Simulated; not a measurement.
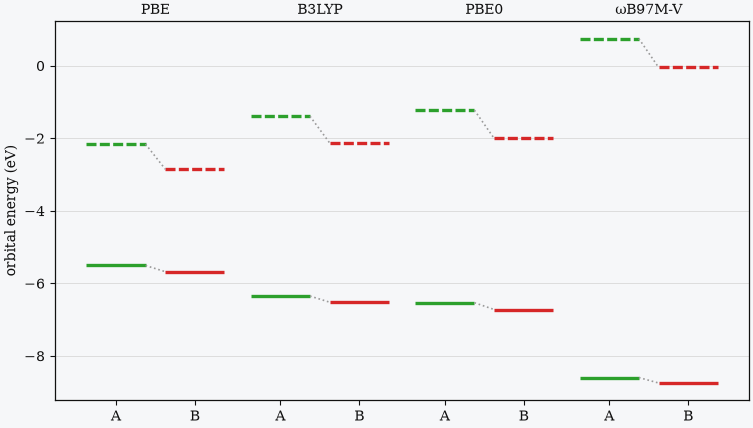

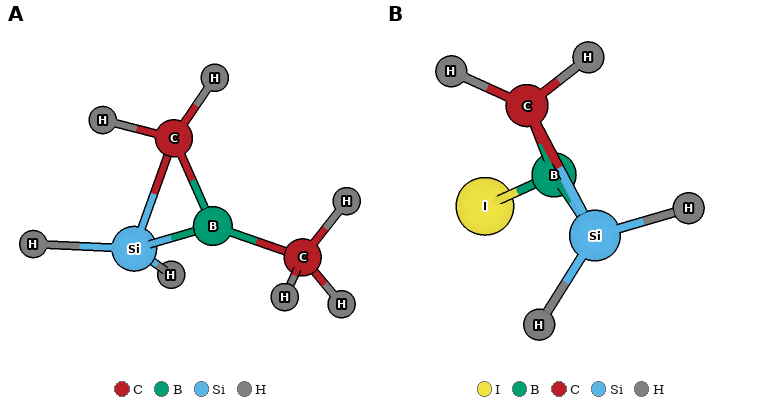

One change: A, C₂H₇BSi (SMILES CB1C[SiH2]1), becomes B, CH₄BISi (SMILES IB1C[SiH2]1). CH₃ on B is replaced by I. HOMO (solid) and LUMO (dashed) computed in def2-TZVPP at PBE0-D4/def2-TZVP geometries, both minima by their frequencies, gas phase. Empty levels above zero depend strongly on the basis.

Question: What does the change do to HOMO and LUMO?

Answer: PBE: the HOMO falls by 0.17 eV, the LUMO falls by 0.69 eV, and the separation goes from 3.35 to 2.83 eV. B3LYP: the HOMO falls by 0.17 eV, the LUMO falls by 0.74 eV, and the separation goes from 4.96 to 4.39 eV. PBE0: the HOMO falls by 0.19 eV, the LUMO falls by 0.78 eV, and the separation goes from 5.31 to 4.72 eV. ωB97M-V: the HOMO falls by 0.15 eV, the LUMO falls by 0.79 eV, and the separation goes from 9.34 to 8.70 eV.

Question: Do the functionals agree on the effect?

Answer: They agree on the direction for both levels; the HOMO shift lies between −0.19 and −0.15 eV and the LUMO shift between −0.79 and −0.69 eV, while the separations themselves differ by up to 6.0 eV between functionals.

Known limits of this run: core potentials past krypton; spin-orbit coupling is left out, and with I it can shift these values.
